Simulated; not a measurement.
# Photoemission of OH on a BN sheet in every 6 sites, part 3 of 5

Wanted: the XPS lines and the band structure of OH on a BN sheet in every 6 sites.

DFT, PBEsol, plane-wave PAW, default files, scalar-relativistic (the session's first sound run).

So far, gap on the path (eV): step 2 (the plain sheet) 4.62.

## 4. Bands, DOS and potential

The main run: bands along the zone's path, the projected DOS and the planar potential. The cell holds 3 small cells, so the bands are unfolded.

input.yaml reads:

```yaml
crystal:
  lattice:
    - [3.768, 2.1754558143, 0.0]
    - [-3.768, 2.1754558143, 0.0]
    - [0.0, 0.0, 16.6039613153]
  atoms:
    - { symbol: H, position: [0.516021808, 0.3209294944, 0.5608907024], spin: 0.3 }
    - { symbol: O, position: [0.3115039866, 0.3256389614, 0.5382799878], spin: 0.3 }
    - { symbol: B, position: [0.3170079534, 0.3244480823, 0.4490218999], spin: 0.3 }
    - { symbol: B, position: [0.6524533151, 0.9916945515, 0.4217716127], spin: 0.3 }
    - { symbol: "N", position: [0.3178585998, -0.0128194078, 0.4231045539], spin: 0.3 }
    - { symbol: "N", position: [0.979918972, 0.3244079427, 0.4235928228], spin: 0.3 }
    - { symbol: B, position: [-0.0147526984, 0.6572238667, 0.421784418], spin: 0.3 }
    - { symbol: "N", position: [0.6551117265, 0.6616548227, 0.4230004344], spin: 0.3 }
magnetization:
  spin_polarized: true
kpoints:
  mp_grid: { grid: [12, 12, 1] }
scf:
  occupations: { method: fermi_dirac, width: 0.03 }
  n_extra_bands: 8
hamiltonian:
  xc: pbesol
  pseudopotentials: { kind: paw }
output:
  forces: true
  write_potential: true
  volumetric_format: []
  efg: { contact_densities: true }
  dos:
    projected: true
    de: 0.05
    e_range: [-30, 12]
    method: { smearing: { sigma: 0.15, scheme: gaussian } }
  eigenstates:
    kpoints:
      - [0.0, 0.0, 0.0]
      - [-0.05, 0.0, 0.0]
      - [-0.1, 0.0, 0.0]
      - [-0.15, 0.0, 0.0]
      - [-0.2, 0.0, 0.0]
      - [-0.25, 0.0, 0.0]
      # [... 39 more points ...]
      - [0.0, -0.1, 0.0]
      - [0.0, -0.05, 0.0]
    e_range: [-10.0, 5.0]
    unfold: { supercell_matrix: [[2, 1, 0], [-1, 1, 0], [0, 0, 1]] }
efield:
  axis: 3
  dipole_correction: true
```

On the command line:

```bash
> dft run input.yaml --threads 4 --pin off --max-ram 6144MiB --backend cpu --events-out ev --progress --plain --runs-dir out
```

Numbers of over 12 decimals in the logs are rounded to 6 here.

Output:

```text
[...]
Crystal: 8 atoms, lattice volume = 272.209 Å³
Basis set: ecut = 420 eV, 5389 PW (Γ), exchange–correlation on 60×60×240 points (8 copies of the dense FFT grid, shifted against one another)
Bands: 24, of which v1, the nominal top of the filled ones, is band 16 counted from 1 (15 counted from 0)
Symmetry: 1 space group operations
k-points: 74 of 144 (time reversal used)
[...]
Starting moments: Σ|m| = 2.4 μB on 8 of 8 sites
[...]
SCF iter   1: F=—  HF=-2180.548966 eV  |F-HF|=—  |Δ(HF+E_count)|=         —  Δρ=4.00e-2 (↑3.49e-2 ↓4.00e-2)  dr2=1.41e1  dr2_m=2.52e-1  M=0.965 μB ∫|m|=0.970 μB  β_m=0.30  ethr=3.10e-3  p=-0.000 e·Å  D=-3.78e-8 V/Å  ΔV_dip=0.00 eV  dr2_dipole=1.42e-3  V_vac-E_F(+/−)=10.95/10.95 eV  ⟨swp⟩=9.0  Hψ=23029  notcnv=0
[...]
SCF iter  19: F=-2175.665799 eV  HF=-2175.665799 eV  |F-HF|=2.41e-9  |Δ(HF+E_count)|=   5.50e-8  Δρ=1.65e-7 (↑1.64e-7 ↓1.65e-7)  dr2=5.00e-11  dr2_m=4.83e-11  M=0.999 μB ∫|m|=1.120 μB  ethr=1.73e-11  p=-0.039 e·Å  D=-2.56e-2 V/Å  ΔV_dip=0.43 eV  dr2_dipole=3.74e-13  V_vac-E_F(+/−)=6.42/5.99 eV  ⟨swp⟩=9.9  Hψ=23775  notcnv=0
SCF 1 converged in 19 iterations: F = -2175.665799 eV  dr2 = 5.00e-11
[...]
efield: sawtooth ramp at fractional position 0.9413 (kept from the solve that this one continues, or follows in the run), width 0.1000; the density the first Hamiltonian is built on has a dipole p = -0.039 e·Å; the dipole correction subtracts the counter field D = -2.56e-2 V/Å, which shifts the + side's vacuum level by +0.43 eV against the − side's; the planar-averaged density in the ramp window peaks in size at 2.0e-6 e/Å³
SCF converged after 19 iterations
an eigenvalue changed by more than its tolerance at an iteration that met the thresholds in force, so the SCF went on 1 time: the last check found none over its tolerance
Magnetization: 0.9986 μB (15.9993 up, 15.0007 down)
Absolute magnetization: 1.1199 μB (∫|ρ↑−ρ↓|, with the PAW one-centre terms)
[...]
Per-site moments (μB) at R_I (Å): [(0.000125769, 0.402354), (0.076431, 0.402354), (-0.00795593, 0.611441), (-0.00981677, 0.592616), (0.161408, 0.594655), (0.126186, 0.592616), (-0.00982534, 0.592728), (0.163139, 0.594799)]
Free energy (F): -2175.665799 eV
[...]
Internal energy: -2175.661426 eV  (E = F + TS)
E sigma→0 (E₀):  -2175.663613 eV
Entropy (-TS):   -0.004373 eV (-0.547 meV/atom)
Fermi energy:    -3.674355 eV
Dipole field:    D = -0.025632 V/Å  (p = -0.038559 e·Å, saw-weighted, corrected)
Work function:   Φ+ = 6.4204 eV   Φ− = 5.9948 eV
[...]
--- Forces (eV/Å), atoms counted from 1 ---
  atom   1  H     -0.01562408    -0.00654705    -0.00456925
  atom   2  O      0.01703854     0.00708376    -0.00312723
  atom   3  B     -0.00360970    -0.00253898     0.00977653
  atom   4  B      0.00183098     0.00105955    -0.00710705
  atom   5  N      0.00046281    -0.00292778     0.00527805
  atom   6  N     -0.00026656    -0.00112691     0.00179430
  atom   7  B      0.00187251     0.00394432    -0.00799075
  atom   8  N     -0.00169897     0.00105695     0.00594316
  max |Σ_I F_I| component: 5.53e-6 eV/Å
[...]
atom   1  H  V_zz =    +4.192657   η = 0.0664   by run symmetry: allowed
            electrostatic potential = -29.290744 V   contact ρ = 2.971432 e/Å³   contact ρ_s (e/Å³): all electrons -0.008154, valence -0.008204
  atom   2  O  V_zz =   +11.797624   η = 0.5608   by run symmetry: allowed
[...]
atom   3  B  V_zz =    +0.370037   η = 0.2179   by run symmetry: allowed
[...]
atom   4  B  V_zz =    +2.607494   η = 0.0435   by run symmetry: allowed
[...]
atom   5  N  V_zz =    +3.215022   η = 0.2932   by run symmetry: allowed
[...]
atom   6  N  V_zz =    +2.070968   η = 0.1992   by run symmetry: allowed
[...]
atom   7  B  V_zz =    +2.607612   η = 0.0430   by run symmetry: allowed
[...]
atom   8  N  V_zz =    +3.267213   η = 0.2972   by run symmetry: allowed
[...]
--- Band table (eV; the first three rows and the last of 148) ---
  k-point 0 ↑: bands = [... 12 lower, -5.0095, -4.5075, -3.8718, -3.7655, 0.8124, 1.2937, 2.0694, 2.8019, ... 4 higher]
  k-point 1 ↑: bands = [... 12 lower, -5.0743, -4.6338, -3.9742, -3.8019, 0.8849, 1.3737, 2.1358, 2.8763, ... 4 higher]
  k-point 2 ↑: bands = [... 12 lower, -5.3221, -4.8817, -4.2435, -3.8932, 1.0851, 1.6055, 2.3328, 3.0978, ... 4 higher]
  k-point 73 ↓: bands = [... 12 lower, -6.0371, -5.1828, -4.6981, -3.4287, 2.0814, 3.4168, 3.9125, 4.3151, ... 4 higher]
```

Wall time 83 s (4 threads of Arm Neoverse V1, shared host); peak memory 1.1 GiB.

Numbers from this step:

* Fermi energy: -3.674 eV
* zero of energy: Fermi level
* share of occupied states in no projected shell: 0.0068 of the occupied states in the window
* DOS at the Fermi level: 1.587 states/eV/cell

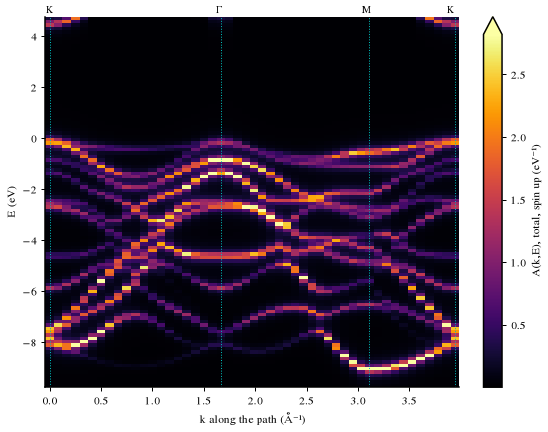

A(k,E), total, spin up over k along the path and E. Zero: Fermi level.

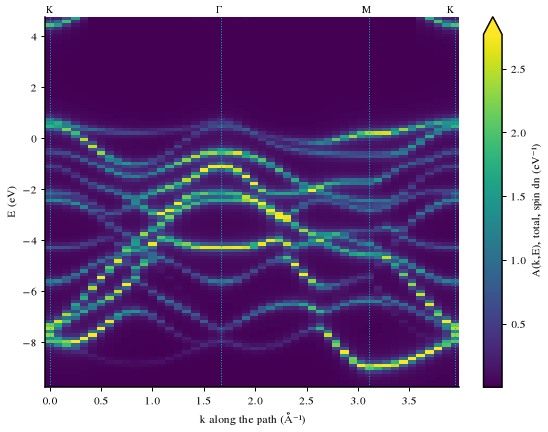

A(k,E), total, spin dn over k along the path and E. Zero: Fermi level.

Peaks of A(k,E) at the labelled points: for each region the eleven nearest the zero at most, each over 6 % of that point's highest, less those above the energy where the solved bands run out; weight and spread sum the levels within three half widths or 0.3 eV, so near peaks share levels. Peaks of the spectral function:

```
point  weight on  E (eV)  A (1/eV)  weight near the peak  rms spread of levels (eV)
    K      total   -4.28     0.728                 0.167                          0
    K      total   -2.68     1.597                 0.923                      0.109
    K      total   -2.48     2.121                 0.923                      0.109
    K      total   -2.12     1.254                  0.27                          0
    K      total   -1.34     0.719                 0.269                      0.116
    K      total    -1.1     0.645                 0.411                      0.212
    K      total   -0.84     0.727                  0.26                      0.133
    K      total   -0.52     0.883                 0.168                          0
    K      total    -0.1     2.371                 0.799                      0.053
    K      total    0.46     1.914                 0.855                      0.108
    K      total    0.66     2.004                 0.855                      0.108
    Γ      total   -4.28     2.784                 0.665                          0
    Γ      total   -2.68     1.994                 1.154                      0.109
    Γ      total   -2.48     2.701                 1.154                      0.109
    Γ      total   -2.12     2.105                 0.461                          0
    Γ      total   -1.34     3.223                 1.462                      0.117
    Γ      total    -1.1     3.656                 2.178                      0.203
    Γ      total   -0.84     3.374                  1.48                      0.134
    Γ      total   -0.54     2.974                 1.381                      0.152
    Γ      total    -0.2     1.478                 0.402                      0.051
    Γ      total    0.46     0.835                 0.291                      0.106
    Γ      total    0.66     0.587                 0.291                      0.106
    M      total   -4.16     1.627                 0.666                      0.081
    M      total   -3.82     0.829                 0.269                       0.09
    M      total   -3.64     0.722                 0.269                       0.09
    M      total   -3.06     1.216                 0.818                      0.131
    M      total   -2.78     2.431                 0.818                      0.131
    M      total   -2.44     1.359                 0.275                          0
    M      total   -2.12     1.808                 0.409                          0
    M      total   -1.72     1.688                 0.392                          0
    M      total    -1.1     1.142                 0.252                          0
    M      total   -0.54     3.002                 0.912                      0.057
    M      total    0.18     2.799                 0.691                          0
```

The DOS has structure finer than the step of the table below, so its rows give means over 2.5 eV, whole bins alone (the curve runs from -21.0 to 8.78 eV). Peaks (eV: height): total -4.33: 4.41, -2.52: 3.89, 6.97: 3.82, 7.97: 5.04; N 2p -4.33: 2.52, -2.73: 1.97, -0.53: 2.09, 0.17: 1.61; O 2p -6.53: 0.822, -2.12: 1.13, -1.12: 1.61, -0.62: 1.59; B 2p -14.62: 1.03, -4.33: 1.21, 5.67: 1.33, 7.97: 1.34; B 2s -18.93: 0.338, -16.93: 0.359, -8.32: 0.396, -7.03: 0.259.

DOS against E, zero at the Fermi level; means over each step; 7 of 8 lines; values in states/eV/cell:

```
E (eV)   total    N 2p     O 2p     B 2p     B 2s     N 2s     H 1s
 -17.5   0.821  0.0220  0.00901    0.124    0.151    0.292   0.0331
 -15.0    1.78  0.0486  0.00648    0.589    0.129    0.961  0.00477
 -12.5  0.0156  7.4e-5   3.0e-5  0.00599   9.6e-5  0.00928   2.3e-6
 -10.0   0.149  0.0914  0.00975   0.0134   0.0290  0.00163  0.00189
  -7.5    2.13    1.03    0.370    0.333    0.240   0.0584   0.0733
  -5.0    2.73    1.50    0.309    0.680    0.112   0.0400   0.0358
  -2.5    2.81    1.45    0.701    0.515   0.0252   0.0302   0.0173
   0.0    1.78    1.03    0.620   0.0912  0.00199   0.0105  0.00301
   2.5       0       0        0        0        0        0        0
   5.0    1.23   0.132   0.0245    0.609   0.0199   0.0192    0.102
   7.5    3.16   0.210   0.0616    0.610   0.0619   0.0635    0.210
```

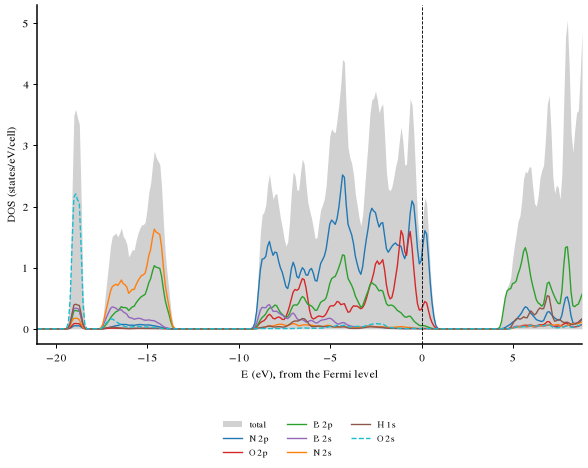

DOS, plotted against E.

Simulated valence spectra by photon energy, shown to 13 eV, since a deeper line would dwarf them at some energies; the 100 % can be that line's tail at the edge; this run's widths, added to any smearing of the DOS itself: Gaussian 0.6 eV, Lorentzian 0.05 eV plus 0.03 an eV of depth. Intensity against binding energy, zero at the Fermi level; values in % of the maximum within 13 eV:

```
binding energy (eV)  21.2 eV  100 eV  1486.7 eV  8047.8 eV  9251.7 eV
                  0     31.9    25.9       20.8       11.2       10.7
                  2     84.8    74.5       82.4       77.2       77.0
                  4     72.7    44.9       64.7       66.2       66.2
                  6     48.1    34.5       48.9       53.0       53.1
                  8     43.1    26.6       49.7       57.5       57.8
                 10     1.95    1.53       5.47       8.36       8.50
                 12        -    1.04       9.39       16.7       17.0
```

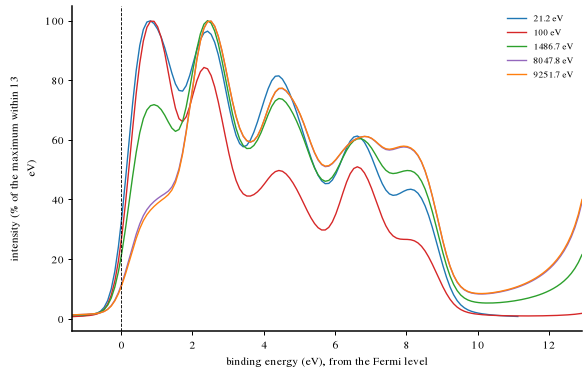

Intensity, plotted against binding energy.

Maxima picked by a test of local sharpness, so broad peaks and shoulders can be missing; peaks within 0.45 eV of a curve's cut are left out. Valence peaks, by row:

```
photon energy (eV)  binding energy (eV)  height (% of the maximum within 13 eV)  main shell  its share (%)
              21.2                  8.1                                   43.45        N 2p          63.58
              21.2                  6.6                                   61.32        O 2p          43.67
              21.2                  4.4                                   81.58        N 2p          60.32
              21.2                  2.4                                   96.49        N 2p          44.98
              21.2                  0.8                                     100        O 2p          59.22
               100                 18.9                                   55.94        O 2s          89.28
               100                16.65                                   17.08        N 2s          45.36
               100                 14.7                                    19.2        N 2s          75.22
               100                  6.6                                   50.96        O 2p          74.53
               100                 4.45                                   49.74        O 2p          50.84
               100                 2.35                                   84.39        O 2p          73.28
               100                 0.85                                     100        O 2p          84.74
              1487                 18.9                                   466.7        O 2s          93.34
              1487                16.55                                   200.3        N 2s          68.09
              1487                14.65                                   268.2        N 2s          91.89
              1487                 8.05                                   49.73        B 2s          31.34
              1487                  6.7                                   60.44        O 2p           33.5
              1487                 4.45                                   73.93        O 2s          33.55
              1487                 2.45                                     100        O 2s          38.25
              1487                  0.9                                   71.81        O 2p          63.53
              8048                 18.9                                   790.6        O 2s          93.45
              8048                16.55                                   358.6        N 2s          71.04
              8048                14.65                                   493.9        N 2s          93.24
              8048                 7.95                                   57.63        N 2s          43.54
              8048                 6.85                                   61.16        N 2s          46.16
              8048                  4.5                                   77.33        O 2s           53.9
              8048                  2.5                                     100        O 2s          64.78
              9252                 18.9                                   807.3        O 2s          93.46
              9252                 16.5                                   366.8        N 2s          72.15
              9252                14.65                                   505.8        N 2s          93.29
              9252                 7.95                                   57.89        N 2s           44.4
              9252                 6.85                                   61.15        N 2s           47.3
              9252                  4.5                                   77.43        O 2s          54.98
              9252                  2.5                                     100        O 2s          66.15
```

From the Fermi level. Planar mean, electrostatic potential against z:

```
z (Å)  planar mean, electrostatic potential (eV)
    0                                       6.17
    1                                       5.99
    2                                       5.99
    3                                       5.99
    4                                       5.99
    5                                       5.93
    6                                       4.14
    7                                      -20.7
    8                                       1.60
    9                                       1.46
   10                                       6.10
   11                                       6.41
   12                                       6.42
   13                                       6.42
   14                                       6.42
   15                                       6.42
   16                                       6.33
```

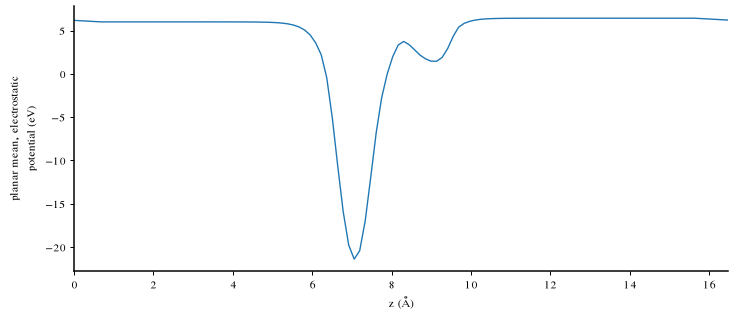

Planar mean, electrostatic potential against z.

The intensity has structure finer than the step of the table below, so its rows give means over 2.5 eV, whole bins alone (the curve runs from -21.0 to 1.38 eV). Peaks (eV: height): O K -6.62: 45.1, -2.33: 74.2, -0.93: 99.9; O K, E along x -6.53: 48.1, -2.33: 89.6, -1.02: 71.5; O K, E along y -0.93: 196; O K, E along z -6.62: 71.3, -2.33: 77.6; B K -14.62: 72.7, -4.33: 99.8, -2.62: 69.1.

Shapes are the site's partial DOS without matrix elements, which overweights lines from ligand s bands. Table of intensity by emission energy less the core level's binding energy, zero at the Fermi level; means over each step; 7 of 12 lines; values in % of the unpolarised maximum:

```
emission energy less the core level's binding energy (eV)    O K  O K, E along x  O K, E along y  O K, E along z   B K  B K, E along x  B K, E along y
                                                    -17.5  0.951            1.60           0.539           0.719  14.8            16.5            16.5
                                                    -15.0  0.652           0.709           0.373           0.874  52.5            75.9            76.1
                                                    -12.5  0.370           0.381           0.221           0.508  6.22            9.03            8.99
                                                    -10.0   2.11            1.70           0.725            3.92  3.91            5.50            5.41
                                                     -7.5   25.9            25.1            8.77            43.8  32.8            41.1            40.1
                                                     -5.0   27.0            32.3            18.6            30.0  68.5            68.0            69.8
                                                     -2.5   56.7            62.9            57.0            50.2  54.9            41.8            41.7
                                                      0.0   41.2            29.1            77.7            15.9  9.97            4.33            4.49
```

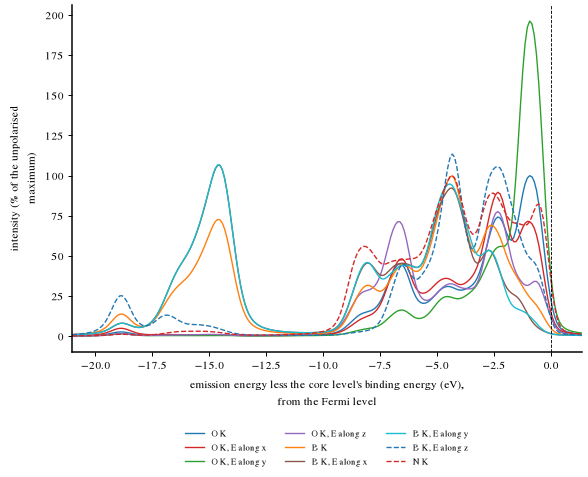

Intensity, plotted against emission energy less the core level's binding energy.

Sums over each group's atoms; left-over states aren't shared out by site. Site centres, by row:

```
     group  element  shell  occupied states  centre of occupied part (eV)  centre up to the window's top (eV)
    centre        H     1s           0.5837                        -11.49                              -1.025
    centre        O     2s            1.626                        -16.56                              -14.46
    centre        O     2p            4.899                        -3.464                              -2.894
    centre        B     2s           0.6188                        -11.77                              -11.42
    centre        B     2p            1.971                        -8.666                              -6.127
    centre        N     2s            3.579                        -14.43                              -13.19
    centre        N     2p            12.21                        -4.319                              -3.377
next shell        B     2s            1.246                        -11.01                              -8.423
next shell        B     2p            4.008                        -7.622                              -1.952
```

[end of part 3 of 5]

[Logs are printed without paths, hosts, clocks, repeated set-up lines and the standing remarks that a program may print on its own settings, such as how far it seeks lower states.]

[Hosts, paths, dates, database ids (printed as entryN), source tags and the programs' standing remarks are cut or masked in the printed files.]

[Maps of the electrostatic potential energy from the program leave out the sawtooth potential of an applied field or a dipole correction, so their vacuum need not be flat; work functions include it.]
